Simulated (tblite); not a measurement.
## Run report: C₃H₈N₂OSi₂, geometry relaxation (part 1 of 4)

The run: geometry relaxation of C₃H₈N₂OSi₂. Method and program: GFN2-xTB geometry optimisation, gas phase (tblite 0.8.0).

It belongs to a series of runs on one base structure; here: H on C replaced by CN.

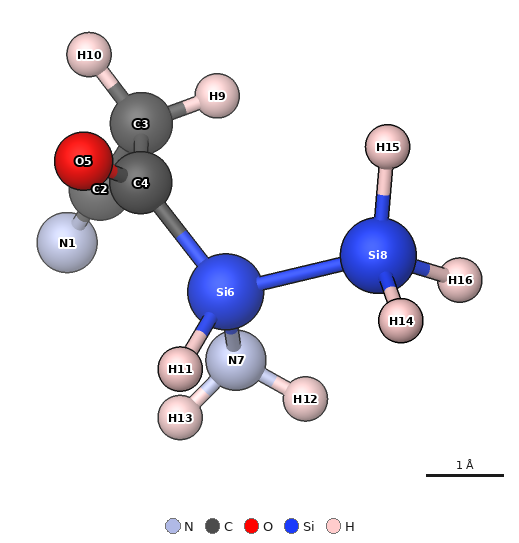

**Figure 1.** The starting structure (ball-and-stick view, seen at a tilt; atoms are numbered from 1 in the order of the input).

## Input file
```
{"job": {"kind": "relax", "xc": "GFN2-xTB", "basis": "xTB"}, "charge": 0, "multiplicity": 1}
N     -2.506300    -1.924100    -0.989400
C     -2.265400    -0.831800    -0.700400
C     -1.939600     0.544400    -0.287500
C     -1.138400     0.461500     0.938200
O     -1.577000     0.841200     2.018400
Si     0.530500    -0.262300     0.826600
N      0.595000    -1.653400    -0.332500
Si     2.142300     1.224600     0.419900
H     -1.440000     1.063100    -1.121900
H     -2.923700     1.086000    -0.080700
H      0.884500    -0.896500     2.133500
H      1.571700    -1.758600    -0.690600
H      0.402400    -2.538800     0.201100
H      3.200400     1.147700     1.447100
H      1.612900     2.599000     0.317400
H      2.843100     0.906800    -0.843100
```

The first line tells a small driver script what to run in tblite; the rest is the geometry in Å.

Launch command:
```bash
OMP_NUM_THREADS=1 python <driver script> task.json out
```

## Output
```
step      E/eV     max force
  0    -647.22686    3.341
  1    -647.47966    4.059
  2    -647.47194    5.242
  3    -647.61342    1.641
  4    -647.64348    0.732
  5    -647.66792    0.424
  6    -647.73520    0.460
  7    -647.76408    0.508
  8    -647.78196    0.360
  9    -647.79646    0.262
 10    -647.81058    0.284
 11    -647.81934    0.241
 12    -647.82559    0.206
 13    -647.83241    0.239
 14    -647.83961    0.251
 15    -647.84482    0.158
 16    -647.84792    0.147
 17    -647.85077    0.213
 18    -647.85452    0.238
 19    -647.86075    0.199
 20    -647.86448    0.147
 21    -647.86787    0.168
 22    -647.87175    0.206
 23    -647.87660    0.233
 24    -647.88130    0.175
 25    -647.88533    0.221
 26    -647.88927    0.245
 27    -647.89332    0.228
 28    -647.89704    0.181
 29    -647.89975    0.128
 30    -647.90171    0.107
 31    -647.90323    0.113
 32    -647.90472    0.113
 33    -647.90638    0.109
 34    -647.90778    0.150
 35    -647.90943    0.132
 36    -647.91083    0.083
 37    -647.91216    0.073
 38    -647.91294    0.099
 39    -647.91406    0.097
 40    -647.91478    0.069
 41    -647.91538    0.062
 42    -647.91593    0.077
 43    -647.91664    0.116
 44    -647.91741    0.114
 45    -647.91807    0.068
 46    -647.91855    0.050
 47    -647.91887    0.049
 48    -647.91912    0.048
 49    -647.91933    0.035
 50    -647.91955    0.037
 51    -647.91980    0.043
 52    -647.92007    0.041
 53    -647.92033    0.039
 54    -647.92056    0.054
 55    -647.92082    0.042
 56    -647.92110    0.037
 57    -647.92128    0.037
 58    -647.92143    0.033
 59    -647.92165    0.040
 60    -647.92198    0.053
 61    -647.92241    0.063
 62    -647.92283    0.059
 63    -647.92312    0.037
 64    -647.92330    0.029
 65    -647.92345    0.035
 66    -647.92363    0.037
 67    -647.92385    0.045
 68    -647.92411    0.050
 69    -647.92443    0.061
 70    -647.92482    0.063
 71    -647.92523    0.056
 72    -647.92559    0.046
 73    -647.92584    0.038
 74    -647.92604    0.039
 75    -647.92627    0.046
 76    -647.92654    0.043
 77    -647.92680    0.070
 78    -647.92697    0.026
 79    -647.92706    0.022
 80    -647.92713    0.022
 81    -647.92722    0.025
 82    -647.92738    0.027
 83    -647.92756    0.032
 84    -647.92771    0.046
 85    -647.92785    0.044
 86    -647.92801    0.032
 87    -647.92817    0.029
 88    -647.92832    0.052
 89    -647.92850    0.072
 90    -647.92872    0.078
 91    -647.92899    0.067
 92    -647.92924    0.042
 93    -647.92937    0.021
 94    -647.92942    0.016
 95    -647.92947    0.047
 96    -647.92956    0.034
 97    -647.92974    0.030
 98    -647.92983    0.020
 99    -647.92988    0.022
100    -647.92993    0.021
101    -647.93004    0.036
102    -647.93020    0.043
103    -647.93035    0.034
104    -647.93042    0.017
105    -647.93047    0.016
106    -647.93052    0.023
107    -647.93061    0.035
108    -647.93074    0.082
109    -647.93093    0.056
110    -647.93114    0.040
111    -647.93122    0.059
112    -647.93133    0.050
113    -647.93182    0.044
114    -647.93203    0.050
115    -647.93244    0.061
116    -647.93290    0.051
117    -647.93336    0.071
118    -647.93365    0.107
119    -647.93386    0.036
120    -647.93407    0.046
121    -647.93430    0.067
122    -647.93454    0.072
123    -647.93485    0.072
124    -647.93510    0.054
125    -647.93526    0.031
126    -647.93534    0.023
127    -647.93538    0.019
128    -647.93545    0.036
129    -647.93552    0.043
130    -647.93559    0.032
131    -647.93563    0.018
132    -647.93567    0.016
133    -647.93573    0.028
134    -647.93579    0.027
135    -647.93583    0.054
136    -647.93585    0.023
137    -647.93587    0.017
138    -647.93591    0.015
139    -647.93595    0.018
140    -647.93599    0.022
141    -647.93601    0.015
142    -647.93602    0.007
```

## Trajectory as extended XYZ (Å, eV, eV/Å), 51 of the 143 frames kept, from step=0 to step=142
```
16
Properties=species:S:1:pos:R:3:forces:R:3 step=0 energy=-647.22686
N    -2.5063   -1.9241   -0.9894    0.2570   1.6880   0.4400
C    -2.2654   -0.8318   -0.7004   -0.0500  -0.6850  -0.2240
C    -1.9396    0.5444   -0.2875   -2.2370  -0.0590  -1.3360
C    -1.1384    0.4615    0.9382   -1.2250   0.5480   1.8900
O    -1.5770    0.8412    2.0184    0.3020  -0.1160  -0.8390
Si    0.5305   -0.2623    0.8266    1.6090  -2.9260  -0.1080
N     0.5950   -1.6534   -0.3325    0.9960  -0.0340   1.3620
Si    2.1423    1.2246    0.4199    1.0510   0.9520  -0.4350
H    -1.4400    1.0631   -1.1219    0.0350  -0.2700   0.2900
H    -2.9237    1.0860   -0.0807    0.9230  -0.5760  -0.2370
H     0.8845   -0.8965    2.1335   -0.3630   0.2810  -0.0730
H     1.5717   -1.7586   -0.6906   -1.2360   0.0340   0.2280
H     0.4024   -2.5388    0.2011    0.0630   1.0430  -0.9850
H     3.2004    1.1477    1.4471   -0.2100   0.1250  -0.1360
H     1.6129    2.5990    0.3174    0.2020  -0.1220   0.0270
H     2.8431    0.9068   -0.8431   -0.1180   0.1170   0.1370
16
Properties=species:S:1:pos:R:3:forces:R:3 step=3 energy=-647.61342
N    -2.5043   -1.9005   -0.9827   -0.1160  -0.4970  -0.1030
C    -2.2646   -0.8230   -0.7025   -0.0580   0.6720  -0.0060
C    -1.9931    0.5395   -0.3209    0.2500  -0.1300   0.2610
C    -1.1526    0.4538    0.9519   -0.5240   0.1540   1.3120
O    -1.5854    0.8548    2.0297    0.5460  -0.3760  -1.5010
Si    0.5770   -0.3380    0.8274    0.1790   0.3070   0.3810
N     0.6242   -1.6495   -0.2909    0.1250   0.0420   0.1310
Si    2.1716    1.2500    0.4065    0.0140  -0.0140  -0.0590
H    -1.4396    1.0527   -1.1113    0.0190  -0.0970   0.0320
H    -2.9085    1.0729   -0.0895   -0.3430   0.0580  -0.1120
H     0.8716   -0.8897    2.1402   -0.1590  -0.0370   0.4680
H     1.5397   -1.7603   -0.6909    0.0850  -0.1380  -0.3560
H     0.3991   -2.5171    0.1695   -0.2700  -0.2970  -0.2820
H     3.1952    1.1540    1.4437    0.0420   0.1540   0.0250
H     1.6202    2.5976    0.3183    0.0960   0.1030  -0.0010
H     2.8418    0.9118   -0.8425    0.1150   0.0950  -0.1890
16
Properties=species:S:1:pos:R:3:forces:R:3 step=6 energy=-647.73520
N    -2.5063   -1.8949   -0.9792   -0.0450  -0.0320  -0.0590
C    -2.2825   -0.8046   -0.7175   -0.1680  -0.3380  -0.0950
C    -2.0023    0.5333   -0.3101    0.3690   0.0320   0.0120
C    -1.1539    0.4193    0.9682   -0.1700   0.2300   0.1850
O    -1.5842    0.8694    2.0066    0.2310  -0.1530  -0.2530
Si    0.6110   -0.3443    0.8667   -0.1220   0.2940   0.3320
N     0.6540   -1.6437   -0.2543    0.0870  -0.1430  -0.0580
Si    2.1873    1.2592    0.3933   -0.0670  -0.1000   0.0150
H    -1.4356    1.0377   -1.0991    0.0250  -0.0120   0.0980
H    -2.9282    1.0682   -0.1078   -0.1230   0.0770   0.0390
H     0.8477   -0.8900    2.1973   -0.1000   0.0000   0.3580
H     1.5302   -1.7759   -0.7284    0.0600  -0.0590  -0.2210
H     0.3680   -2.5349    0.1206   -0.2170  -0.1130  -0.2070
H     3.1983    1.1756    1.4441    0.0860   0.1460  -0.0040
H     1.6349    2.6084    0.3183    0.0740   0.0730  -0.0250
H     2.8539    0.9261   -0.8625    0.0800   0.0990  -0.1180
16
Properties=species:S:1:pos:R:3:forces:R:3 step=9 energy=-647.79646
N    -2.5173   -1.9007   -0.9856   -0.1290  -0.1710  -0.1470
C    -2.3089   -0.8059   -0.7350    0.0940  -0.0970   0.1060
C    -2.0022    0.5237   -0.3042   -0.0800  -0.1300  -0.0920
C    -1.1557    0.4007    0.9740    0.1350   0.1650  -0.1370
O    -1.5747    0.8812    1.9961    0.0080   0.0050   0.2530
Si    0.6346   -0.3492    0.9273   -0.1620  -0.1900  -0.0810
N     0.6983   -1.6496   -0.2105    0.0140   0.0290   0.0580
Si    2.2007    1.2619    0.3805   -0.0710  -0.0940   0.0640
H    -1.4244    1.0242   -1.0799    0.0940   0.0730  -0.0340
H    -2.9430    1.0640   -0.1231    0.2300  -0.0250   0.0900
H     0.8114   -0.8869    2.2865   -0.0870   0.0920   0.0330
H     1.5162   -1.7940   -0.7813   -0.0380   0.0750   0.0430
H     0.3172   -2.5497    0.0449   -0.1120   0.1240  -0.0960
H     3.2097    1.2135    1.4417    0.0720   0.1090  -0.0810
H     1.6588    2.6239    0.3152    0.0610  -0.0550  -0.0450
H     2.8717    0.9519   -0.8905   -0.0300   0.0910   0.0660
16
Properties=species:S:1:pos:R:3:forces:R:3 step=11 energy=-647.81934
N    -2.5316   -1.9152   -1.0005   -0.0750   0.0100  -0.0600
C    -2.3120   -0.8252   -0.7334    0.1420   0.0650   0.0720
C    -1.9989    0.5119   -0.3098   -0.0280  -0.0730   0.0510
C    -1.1511    0.4173    0.9717    0.1640  -0.1700  -0.0470
O    -1.5646    0.8790    2.0051   -0.0880   0.1020   0.0830
Si    0.6245   -0.3592    0.9438    0.0900  -0.1090  -0.0800
N     0.7126   -1.6532   -0.1965   -0.0540   0.0720   0.0450
Si    2.1965    1.2524    0.3832   -0.0190  -0.0290   0.0470
H    -1.4135    1.0263   -1.0754    0.0000  -0.0720  -0.0340
H    -2.9302    1.0626   -0.1182    0.1370  -0.0690   0.0150
H     0.7926   -0.8782    2.3196   -0.1110   0.1040  -0.1190
H     1.5104   -1.7934   -0.7955   -0.0350   0.0930   0.0990
H     0.2900   -2.5448    0.0128   -0.1010   0.0770  -0.0670
H     3.2207    1.2355    1.4340    0.0240   0.0620  -0.0970
H     1.6715    2.6246    0.3099    0.0310  -0.1140  -0.0330
H     2.8753    0.9683   -0.8945   -0.0780   0.0520   0.1230
16
Properties=species:S:1:pos:R:3:forces:R:3 step=14 energy=-647.83961
N    -2.5526   -1.9197   -1.0201    0.0340   0.1430   0.0370
C    -2.2986   -0.8428   -0.7259   -0.0280  -0.0460  -0.0690
C    -1.9861    0.4934   -0.3064    0.2340   0.0230   0.0890
C    -1.1351    0.4152    0.9770   -0.1260  -0.0390   0.1750
O    -1.5595    0.8844    2.0082    0.0860  -0.0370  -0.2330
Si    0.6275   -0.3726    0.9526    0.0570   0.2010   0.0710
N     0.7154   -1.6516   -0.1842   -0.0970  -0.0800  -0.1110
Si    2.1900    1.2396    0.3932    0.0390   0.0340   0.0300
H    -1.4052    1.0147   -1.0748   -0.0090  -0.1530   0.0060
H    -2.9044    1.0528   -0.1099   -0.0580  -0.0550   0.0220
H     0.7602   -0.8569    2.3339   -0.0350  -0.0100   0.0180
H     1.5029   -1.7797   -0.7949    0.0350   0.0220   0.0370
H     0.2497   -2.5305   -0.0254   -0.0840   0.0390  -0.0570
H     3.2356    1.2634    1.4147    0.0600   0.0020   0.0140
H     1.6848    2.6103    0.3006   -0.0890   0.0070  -0.0050
H     2.8678    0.9888   -0.8825   -0.0200  -0.0510  -0.0240
16
Properties=species:S:1:pos:R:3:forces:R:3 step=17 energy=-647.85077
N    -2.5637   -1.9137   -1.0300   -0.0070  -0.0880  -0.0330
C    -2.2912   -0.8458   -0.7267   -0.0070   0.0350   0.0060
C    -1.9653    0.4816   -0.2950   -0.1110  -0.0280  -0.0690
C    -1.1287    0.4004    0.9860    0.0630   0.0490  -0.0930
O    -1.5547    0.8924    2.0007   -0.0150   0.0450   0.1680
Si    0.6379   -0.3687    0.9632   -0.0560  -0.0920  -0.0280
N     0.7089   -1.6509   -0.1818   -0.0190   0.2120  -0.0120
Si    2.1940    1.2388    0.4008    0.0680   0.0720  -0.0160
H    -1.3972    0.9899   -1.0749    0.1190  -0.0220  -0.0250
H    -2.8916    1.0371   -0.1046    0.0410  -0.0500   0.0250
H     0.7354   -0.8453    2.3483    0.0400  -0.0450   0.0480
H     1.4996   -1.7705   -0.7907    0.0100  -0.0430   0.0470
H     0.2130   -2.5170   -0.0594   -0.0800   0.0000  -0.0270
H     3.2524    1.2820    1.4051    0.0730  -0.0130   0.0570
H     1.6822    2.6036    0.2947   -0.1190   0.0540   0.0150
H     2.8614    0.9952   -0.8795    0.0020  -0.0850  -0.0630
16
Properties=species:S:1:pos:R:3:forces:R:3 step=20 energy=-647.86448
N    -2.5726   -1.9154   -1.0435   -0.0010  -0.0570  -0.0240
C    -2.2867   -0.8537   -0.7294    0.0010  -0.0950   0.0260
C    -1.9490    0.4677   -0.2934   -0.0820  -0.0350  -0.0120
C    -1.1212    0.4022    0.9925    0.0960   0.0140  -0.0350
O    -1.5448    0.9009    2.0062   -0.0520   0.0340   0.0350
Si    0.6379   -0.3657    0.9717    0.1290  -0.0310   0.0640
N     0.6858   -1.6289   -0.1962   -0.0310   0.1060  -0.0190
Si    2.2093    1.2510    0.4086   -0.0370  -0.0210  -0.0210
H    -1.3689    0.9565   -1.0793    0.0250   0.0460   0.0510
H    -2.8751    1.0132   -0.0921   -0.0170   0.0910  -0.0770
H     0.7215   -0.8437    2.3639    0.0640  -0.0310  -0.0550
H     1.5006   -1.7668   -0.7700   -0.0130  -0.0650   0.0560
H     0.1677   -2.4888   -0.0947   -0.0070   0.1180  -0.0290
H     3.2838    1.2946    1.4064   -0.0490   0.0140  -0.0530
H     1.6510    2.6052    0.2922    0.0050  -0.0680   0.0350
H     2.8529    0.9807   -0.8867   -0.0310  -0.0200   0.0580
16
Properties=species:S:1:pos:R:3:forces:R:3 step=23 energy=-647.87660
N    -2.5809   -1.9278   -1.0605    0.0470   0.0270   0.0490
C    -2.2791   -0.8762   -0.7251   -0.0290  -0.0010  -0.0050
C    -1.9395    0.4488   -0.2928    0.1440   0.0010   0.0760
C    -1.1038    0.4110    0.9979   -0.1470  -0.0210   0.1060
O    -1.5402    0.9098    2.0100    0.0770  -0.0460  -0.2150
Si    0.6542   -0.3627    0.9842   -0.0280   0.1380   0.0100
N     0.6566   -1.5893   -0.2203    0.0510  -0.0190  -0.0720
Si    2.2147    1.2560    0.4156   -0.0420  -0.0630   0.0130
H    -1.3417    0.9322   -1.0747   -0.1010  -0.0250   0.0910
H    -2.8591    1.0062   -0.0924   -0.0090   0.0370  -0.1220
H     0.7228   -0.8487    2.3647    0.0950  -0.0940   0.0880
H     1.5013   -1.7720   -0.7358    0.0170  -0.0510   0.0080
H     0.1238   -2.4412   -0.1268   -0.0590   0.1040  -0.0090
H     3.3043    1.3074    1.3970   -0.0660   0.0360  -0.0520
H     1.6213    2.5930    0.2957    0.0440  -0.0310   0.0320
H     2.8378    0.9624   -0.8807    0.0070   0.0080   0.0030
16
Properties=species:S:1:pos:R:3:forces:R:3 step=26 energy=-647.88927
N    -2.5823   -1.9397   -1.0686    0.0210  -0.0070   0.0530
C    -2.2789   -0.8925   -0.7222    0.0360   0.0920   0.0160
C    -1.9282    0.4292   -0.2839   -0.0690  -0.0010  -0.0400
C    -1.0970    0.4046    1.0041   -0.0340  -0.1010  -0.0360
O    -1.5344    0.9228    2.0010   -0.0250   0.0850   0.1380
Si    0.6703   -0.3542    1.0050   -0.1950  -0.1440  -0.0350
N     0.6445   -1.5498   -0.2400    0.0410  -0.0340   0.0580
Si    2.2158    1.2540    0.4179   -0.0190  -0.0160  -0.0130
H    -1.3262    0.9095   -1.0567    0.0380  -0.0030  -0.0780
H    -2.8473    1.0059   -0.1166    0.0670  -0.0690  -0.0120
H     0.7379   -0.8678    2.3844    0.0830  -0.0270  -0.0480
H     1.5017   -1.7903   -0.7097    0.0520  -0.0030   0.0070
H     0.0720   -2.3795   -0.1666   -0.0600   0.1400   0.0000
H     3.3123    1.3282    1.3815    0.0150   0.0300   0.0260
H     1.6047    2.5796    0.3049    0.0300   0.0410   0.0020
H     2.8276    0.9490   -0.8783    0.0190   0.0170  -0.0390
16
Properties=species:S:1:pos:R:3:forces:R:3 step=28 energy=-647.89704
N    -2.5811   -1.9457   -1.0683    0.0080  -0.0150   0.0520
C    -2.2777   -0.8988   -0.7206    0.0310  -0.0300  -0.0180
C    -1.9207    0.4169   -0.2805   -0.0900   0.0390  -0.0750
C    -1.1014    0.3933    1.0110    0.0240  -0.0130   0.0130
O    -1.5288    0.9361    1.9992   -0.0790   0.0720   0.1460
Si    0.6629   -0.3579    1.0182    0.0160  -0.1460   0.0120
N     0.6457   -1.5291   -0.2481   -0.0600  -0.0700   0.0830
Si    2.2138    1.2493    0.4187   -0.0330  -0.0050   0.0000
H    -1.3147    0.8933   -1.0497    0.1230   0.0100  -0.1210
H    -2.8349    1.0003   -0.1345   -0.0400  -0.0080   0.0650
H     0.7539   -0.8832    2.3987    0.0420   0.0180  -0.1430
H     1.5052   -1.8027   -0.6944    0.0410  -0.0130   0.0290
H     0.0287   -2.3288   -0.1958    0.0040   0.1080  -0.0510
H     3.3185    1.3470    1.3725   -0.0040  -0.0010   0.0210
H     1.5993    2.5747    0.3108    0.0270   0.0320  -0.0150
H     2.8237    0.9443   -0.8812   -0.0100   0.0210   0.0020
```

The GFN2-xTB geometry optimisation behind this (16 atoms in its input) took 1.8 s of wall time on one thread of Arm Neoverse N1, with a peak memory of 0.18 GiB. The host was shared, so the time is rough.
